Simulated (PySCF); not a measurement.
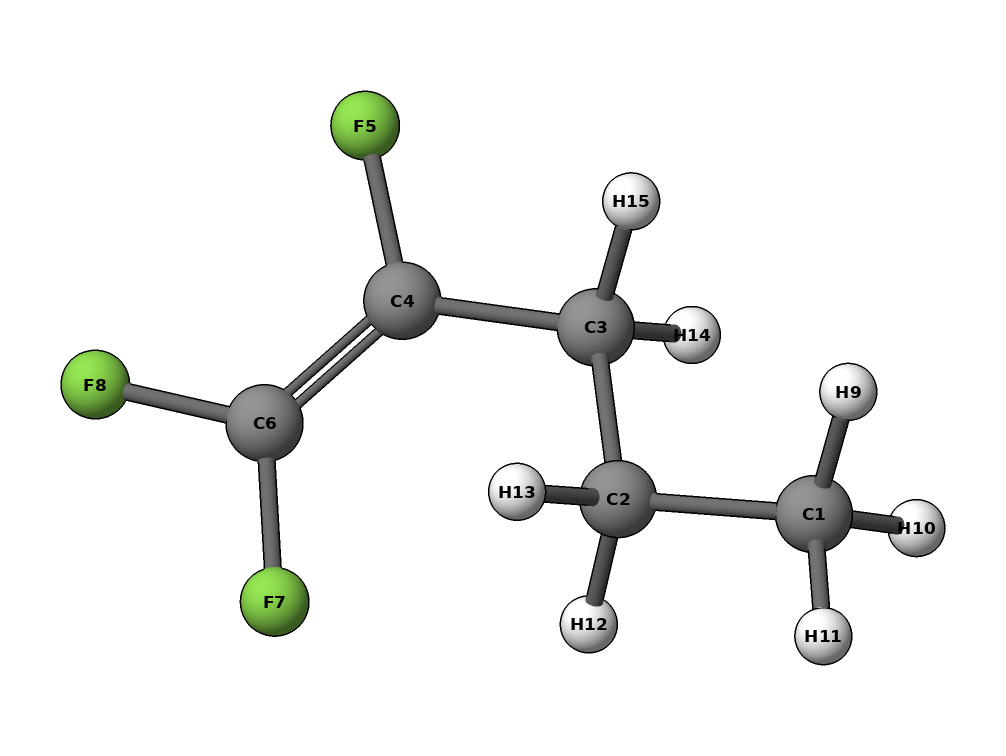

The questions are on isotropic NMR shieldings of the C atoms. Geometry: an image of a reaction path computed with GFN2-xTB, not a minimum. Properties computed with GIAO PBE0/pcSseg-1 NMR shielding, non-relativistic, gas phase (PySCF 2.14.0).

Which C atom is the most shielded (lowest chemical shift)?

C1 (170.5 ppm).

Which C atom is the least shielded (highest chemical shift)?

C6 (18.3 ppm).

How wide is the range of C shifts?

152.2 ppm.

List the isotropic NMR shieldings of the C atoms.

```json
{"atom": "C1", "σ (ppm)": "170.5"}
{"atom": "C2", "σ (ppm)": "164.6"}
{"atom": "C3", "σ (ppm)": "152.5"}
{"atom": "C4", "σ (ppm)": "47.1"}
{"atom": "C6", "σ (ppm)": "18.3"}
```

Run time: the PBE0/pcSseg-1 NMR shielding run behind this (15 atoms in its input) took 55 s on one thread (processor not recorded).
